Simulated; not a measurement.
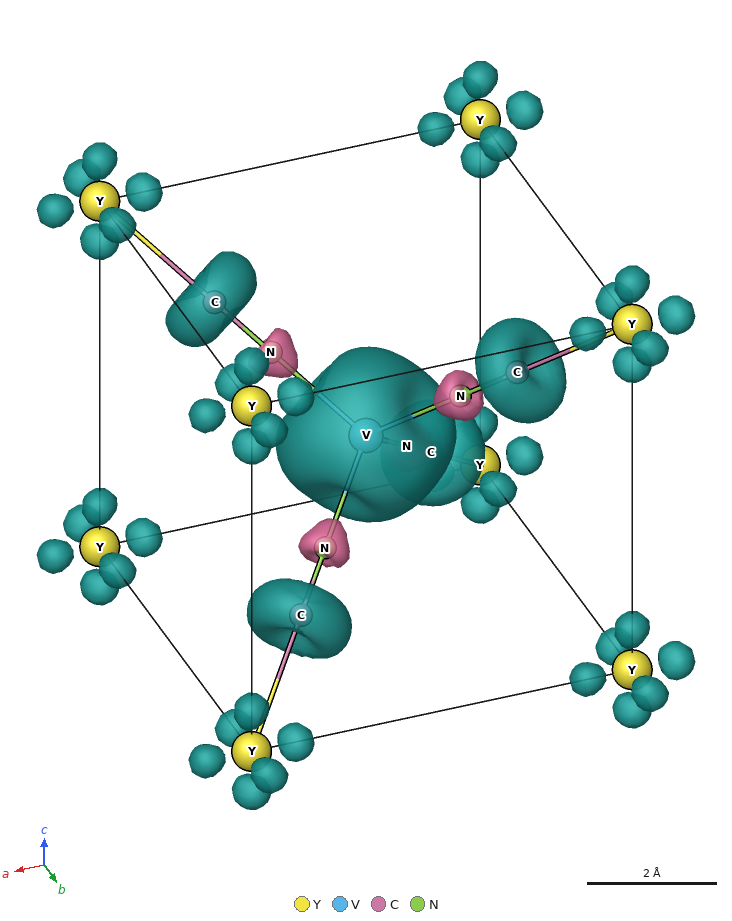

YVC$_{4}$N$_{4}$. Isosurfaces of the magnetisation density (up minus down) at +0.04 (teal) and −0.04 e/Å³ (pink), seen at an oblique angle. Sticks mark near contacts.

Space group P-43m; a structure generated by program, which may or may not match a known phase; spin-polarised.

Theory: DFT PBE, scalar-relativistic, plane waves, PAW.

The density is the valence pseudo-density of a PAW calculation; it isn't the true density close to the nuclei.

### Which atoms carry the moments, and with what signs?

The largest spin moments sit on V: +1.7 μB in one cell of 10 atoms, with smaller moments on other sites: Y (up to +0.12 μB) and C (up to +0.05 μB): parallel main moments, as they must be, since the calculation's own cell holds one magnetic site. The cell of the calculation (10 atoms) carries 4.0 μB of net spin moment.

Run time: the run behind this (10 atoms in its input, 2 SCF iterations) took 3.7 min on one thread of Intel Xeon 6975P-C (Granite Rapids), with a peak memory of 1.3 GiB. The host was shared with other jobs. The program was a development build.
